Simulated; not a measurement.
**Single-point calculation of WBr**

System: WBr (Fm-3m, 2 atoms in the cell).
Method: DFT PBE, scalar-relativistic, plane waves, PAW, spin-polarised.

The structure was made by swapping elements on the sites of another compound; it need not be a known phase. It belongs to a series of runs on one base structure; here: rock salt type (Fm-3m, No. 225). Figures and captions count atoms from 1; the log counts them from 0 in places.

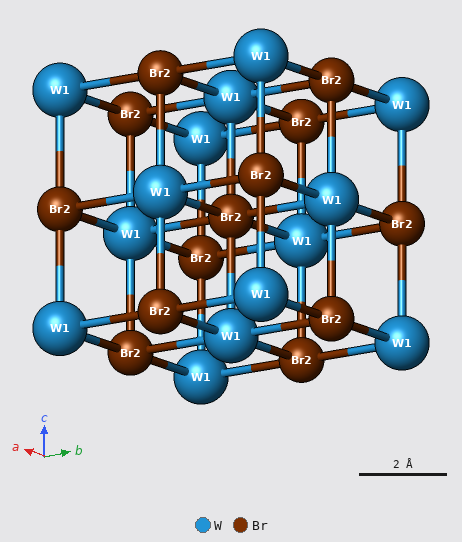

Figure 1. The structure as given in the input (ball-and-stick view of the cell 4 times as large as that of the calculation, set on its symmetry axes, seen at an oblique angle; atoms are numbered from 1 in the order of the input). Near neighbours in the crystal (not all of them lie inside the picture): W has 6 Br at 2.85 Å; Br has 6 W at 2.85 Å.

**Summary**

- outcome: converged
- space group (tolerance 0.01 Å): Fm-3m (225)
- electrons treated: 21
- free energy: −13163.2862 eV
- Fermi energy: 12.067 eV
- gap on the k-point mesh: none (metallic)
- net moment of the cell: 3.91 μB
- integrated absolute moment: 3.91 μB
- pressure: −0.46 GPa
- largest force (length of the vector): under 0.001 eV/Å
- hardware: 1 thread of Intel Xeon (Granite Rapids), 192 GiB of memory available, shared host
- wall time: 1.2 s
- peak memory: 0.32 GiB

**Remarks**

The program warns: spin is on but no starting moments are given. Spin–orbit coupling is left out, which matters for W.

**Input**
```yaml
crystal:
  lattice:
    - [0.0, 2.8515828154, 2.8515828154]
    - [2.8515828154, 0.0, 2.8515828154]
    - [2.8515828154, 2.8515828154, 0.0]
  atoms:
    - { symbol: W, position: [0.0, 0.0, 0.0] }
    - { symbol: Br, position: [0.5, 0.5, 0.5] }
basis:
  ecutwfc: 420
kpoints:
  mp_grid: { grid: [6, 6, 6] }
hamiltonian:
  xc: pbe
scf:
  occupations: { method: gaussian, width: 0.1 }
  lower_state_search: "off"
output:
  forces: true
  stress: true
  eigenvalues: true
  populations: true
magnetization:
  spin_polarized: true
```

Run as:
```bash
dft run input.yaml --threads 1 --pin off --max-ram 2560MiB --backend cpu --events-out ev --progress --plain --runs-dir out
```

**What the program printed**
```
band count auto-derived: 17 (N_el = 21.0; filled up to band 11; 15 by the electrons, moments and atoms)
Engine: dft, x86_64-unknown-linux-gnu
Pseudopotentials: kind: paw
Pseudopotential: W, paw, valence charge 14, recommended cutoff 420 eV (normal), W.paw
Pseudopotential: Br, paw, valence charge 7, recommended cutoff 420 eV (normal), Br.paw
Functional definition: PBE
  parameter kappa = 0.804
  parameter beta = 0.06672455060314922
  exchange = pbe_x(kappa = kappa, mu = beta*pi^2/3)
  correlation = pbe_c(beta = beta)
Crystal: 2 atoms, lattice volume = 46.375 Å³
Basis set: ecut = 420 eV, 893 PW (Γ), exchange–correlation on 54×54×54 points (8 copies of the dense FFT grid, shifted against one another)
Bands: 17, of which v1, the nominal top of the filled ones, is band 11 counted from 1 (10 counted from 0)
Symmetry: 48 space group operations
Space group: Fm-3m (ITA 225), of the structure as read, at distance tolerance 3.6e-5 Å
k-points: 16 of 216
Non-local potential: W, projectors of the file, l = 0: 3, l = 1: 2, l = 2: 2, l = 3: 1
Non-local potential: Br, projectors of the file, l = 0: 2, l = 1: 2, l = 2: 2
PAW form: soft (Blöchl's): semilocal exchange-correlation on the pseudo side does not see the compensation charge
PAW one-centre angular grid: W, 590 points (default); XC on 64 Gauss nodes
PAW one-centre angular grid: Br, 110 points (default); XC on 64 Gauss nodes
Initial density: superposition of atomic densities (chi_scale 0.1, normalization cell, long waves kept (reshape's long-wave potential 0.00 eV rms))
Initial wavefunctions: pseudopotential atomic-orbital guess
Functional: x = pbe(κ = 0.804, μ = 0.2195149727645171), c = pbe(β = 0.06672455060314922)
SCF iter   1: F=—  HF=-13163.529224 eV  |F-HF|=—  |Δ(HF+E_count)|=         —  Δρ=2.76e-2 (↑2.76e-2 ↓2.76e-2)  dr2=2.69e0  dr2_m=0.00e0  M=0.000 μB ∫|m|=0.000 μB  β_m=0.30  ethr=3.10e-3  ⟨swp⟩=5.9  Hψ=1499  notcnv=0
preconditioner: auto → Kerker (q_TF=auto, 2.391 Å⁻¹)  [metal: Δε(μ)=0.033 eV  Ē_g=9.041 eV  σ=0.100 eV  W_gap=0.18  n_scr=14 (ndim 8)  ℏωp=19.7 eV  f_vac=0.000  D(μ)=7.47/eV (n_scr^D=136)]
spin=Collinear: Kerker preconditioning applied to the charge; magnetization (m = ρ↑ − ρ↓) channel mixes plain (no charge-response kernel on spin).
SCF iter   2: F=—  HF=-13160.745002 eV  |F-HF|=—  |Δ(HF+E_count)|=    2.78e0  Δρ=9.56e-2 (↑9.56e-2 ↓7.47e-2)  dr2=9.17e-1  dr2_m=3.03e0  M=4.486 μB ∫|m|=4.486 μB  ethr=3.10e-3  ⟨swp⟩=2.0  Hψ=470  notcnv=0  defer=14
Mixer restart at iter 2: flushing history
SCF iter   3: F=—  HF=-13163.534043 eV  |F-HF|=—  |Δ(HF+E_count)|=         —  Δρ=2.00e-2 (↑2.00e-2 ↓1.81e-2)  dr2=9.95e-1  dr2_m=3.49e-2  M=3.915 μB ∫|m|=3.916 μB  β_m=0.30  ethr=3.10e-3  ⟨swp⟩=4.2  Hψ=1601  notcnv=0  defer=20
preconditioner: auto → none  [insulator: Δε(μ)=0.149 eV  Ē_g=9.654 eV  σ=0.100 eV  W_gap=0.58  n_scr=14 (ndim 8)  ℏωp=19.7 eV  f_vac=0.000  D(μ)=0.93/eV (n_scr^D=8)  ε∞_Penn≈5.1]
SCF iter   4: F=—  HF=-13163.272886 eV  |F-HF|=—  |Δ(HF+E_count)|=   2.61e-1  Δρ=9.85e-3 (↑9.85e-3 ↓9.41e-3)  dr2=1.54e-2  dr2_m=2.84e-2  M=3.925 μB ∫|m|=3.926 μB  β_m=0.32  ethr=3.10e-3  ⟨swp⟩=2.3  Hψ=1003  notcnv=0  defer=53
SCF iter   5: F=—  HF=-13163.278937 eV  |F-HF|=—  |Δ(HF+E_count)|=   6.05e-3  Δρ=6.92e-3 (↑6.92e-3 ↓6.33e-3)  dr2=5.32e-3  dr2_m=1.39e-2  M=3.918 μB ∫|m|=3.919 μB  β_m=0.64  ethr=7.32e-5  ⟨swp⟩=1.7  Hψ=600  notcnv=0  defer=53
SCF iter   6: F=—  HF=-13163.286161 eV  |F-HF|=—  |Δ(HF+E_count)|=   7.22e-3  Δρ=2.65e-4 (↑2.65e-4 ↓2.50e-4)  dr2=6.69e-5  dr2_m=1.61e-5  M=3.909 μB ∫|m|=3.910 μB  β_m=0.67  ethr=2.53e-5  ⟨swp⟩=2.3  Hψ=868  notcnv=0  defer=53
SCF iter   7: F=—  HF=-13163.286176 eV  |F-HF|=—  |Δ(HF+E_count)|=   1.49e-5  Δρ=9.69e-5 (↑9.69e-5 ↓8.45e-5)  dr2=9.46e-7  dr2_m=3.07e-6  M=3.909 μB ∫|m|=3.911 μB  β_m=0.84  ethr=3.19e-7  ⟨swp⟩=2.1  Hψ=710  notcnv=0  defer=53
SCF iter   8: F=—  HF=-13163.286184 eV  |F-HF|=—  |Δ(HF+E_count)|=   8.32e-6  Δρ=1.71e-5 (↑1.71e-5 ↓1.01e-5)  dr2=1.16e-7  dr2_m=6.59e-8  M=3.909 μB ∫|m|=3.911 μB  β_m=0.85  ethr=4.76e-10  ⟨swp⟩=10.7  Hψ=3169  notcnv=0
SCF iter   9: F=-13163.286184 eV  HF=-13163.286184 eV  |F-HF|=2.67e-9  |Δ(HF+E_count)|=   6.45e-8  Δρ=4.19e-6 (↑4.19e-6 ↓2.10e-6)  dr2=8.02e-9  dr2_m=3.04e-9  M=3.909 μB ∫|m|=3.911 μB  ethr=4.76e-10  ⟨swp⟩=4.7  Hψ=1836  notcnv=0
SCF 1 converged in 9 iterations: F = -13163.286184 eV  dr2 = 8.02e-9
  greatest PAW one-centre occupation: 1.000 electrons in one spin orbital (limit 2), on the W atom at site 0 (counted from 0), in its partial waves of l = 0
```

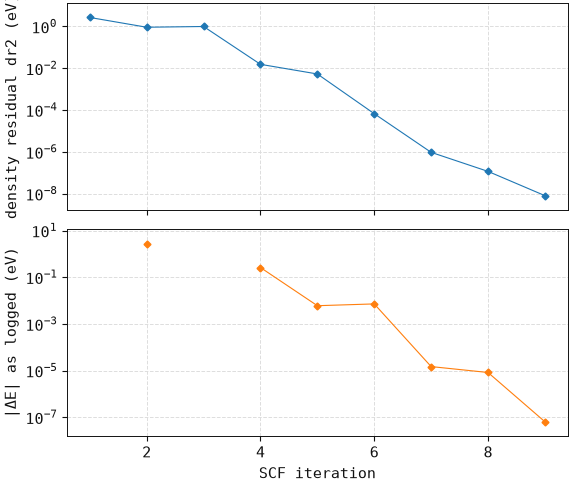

Figure 2. Convergence of the self-consistent field: density residual dr2 and size of the energy change against the SCF iteration. The residual falls almost steadily, with no more than small rises.

```
SCF converged after 9 iterations
Magnetization: 3.9094 μB (12.4547 up, 8.5453 down)
Absolute magnetization: 3.9113 μB (∫|ρ↑−ρ↓|, with the PAW one-centre terms)
Spin contamination: 0.0193 ħ² per cell (⟨S²⟩ above its minimum at these occupations)
Per-site moments (μB) at R_I (Å): [(2.736027882980112, 1.1762779113525), (0.12572888982039226, 1.1762779113525)]
Free energy (F): -13163.286184 eV
Harris-Foulkes:  -13163.286184 eV  (|F-HF|=2.67e-9)
Internal energy: -13163.282374 eV  (E = F + TS)
E sigma→0 (E₀):  -13163.284279 eV
Entropy (-TS):   -0.003811 eV (-1.905 meV/atom)
Fermi energy:    12.066980 eV
--- Per-component energies (eV) ---
  E_band       = -203.685567
  E_kinetic    = 582.810089
  E_local      = -1205.361684  (includes V_loc(G=0)·N_el)
  E_nonlocal   = 76.371555
  E_hartree    = 410.149934
  E_xc         = -527.990254
  E_vxc        = -338.301284  (∫ρ·V_xc dr)
  E_paw        = -10811.551771  (= ΣΔE_a)
  E_vpaw       = -139.504847  (= ΣTr[D̂ρ^β])
  E_aug_tail   = -0.000049  (compensation charges beyond the density's cutoff)
  E_ewald      = -1687.710193
  E_smearing   = -0.003811  (= −TS)
  E_closure    = 0.000000  (closes the sum)
  Σ components = -13163.286184   (vs F -13163.286184, Δ=0.00e0)
--- Forces (eV/Å), atoms counted from 1 ---
  atom   1  W     -0.00000000     0.00000000     0.00000000
  atom   2  Br     0.00000000    -0.00000000    -0.00000000
  max |Σ_I F_I| component: 1.10e-29 eV/Å
--- Stress (GPa, compression-positive) ---
       -0.459184      -0.000000      -0.000000
       -0.000000      -0.459184      -0.000000
       -0.000000      -0.000000      -0.459184
  P = ⅓ Tr σ = -0.4592 GPa (-4.592 kbar)
--- Band table (eV; the first three rows and the last of 32) ---
  k-point 0 ↑: bands = ["-62.5241", "-27.0340", "-27.0340", "-27.0340", "-6.2171", "7.0644", "7.0644", "7.0644", "9.4668", "9.8123", "9.8123", "9.8123", "10.1498", "10.1498", "19.2019", "21.9717", "21.9717"]
  k-point 1 ↑: bands = ["-62.5240", "-27.0414", "-27.0348", "-27.0348", "-6.0770", "5.6423", "6.5019", "6.5019", "9.9112", "10.1167", "10.1167", "11.0755", "11.0755", "11.2160", "18.5135", "20.1748", "20.1748"]
  k-point 2 ↑: bands = ["-62.5237", "-27.0561", "-27.0365", "-27.0365", "-5.7747", "4.0651", "5.7781", "5.7781", "10.5210", "10.7920", "10.7920", "12.8041", "12.8041", "13.1017", "16.2678", "17.7127", "17.7127"]
  k-point 15 ↓: bands = ["-61.2316", "-25.2965", "-25.2893", "-25.2861", "-5.5225", "5.3480", "5.7883", "5.9593", "11.5877", "12.7760", "13.5227", "13.6086", "14.2525", "14.9470", "18.6740", "19.6150", "19.7941"]
--- Löwdin populations: 2 sites ---
  site symbol       q [e]    m [muB]
     0      W     13.8440     3.7647
     1     Br      6.9864     0.0688
  spilling = 0.008077 (of n_electrons = 21.000000)
```

**File populations.tsv**
```
# site	symbol	l	j	q_up	q_dn
# orbitals = lowdin
# n_electrons = 21.000000
# spilling = 0.008077
0	W	0_5S	-	0.998665	0.998036
0	W	0_6S	-	0.583693	0.227753
0	W	1_5P	-	2.999241	2.998999
0	W	2_5D	-	4.222732	0.814877
1	Br	0_4S	-	0.976509	0.912737
1	Br	1_4P	-	2.551095	2.546037
```

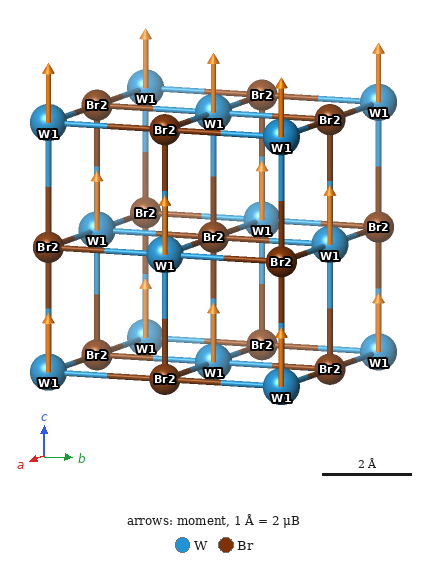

Figure 3. Magnetic moments of the sites as orange arrows (ball-and-stick view of the cell 4 times as large as that of the calculation, set on its symmetry axes, seen slightly off an axis; atoms are numbered from 1 in the order of the input); small moments hardly show. The run is collinear, so the axis drawn is arbitrary. Site moments: W1 (2.74 μB); Br2 (0.13 μB). They are counted near the atoms and needn't add up to the moment of the cell.
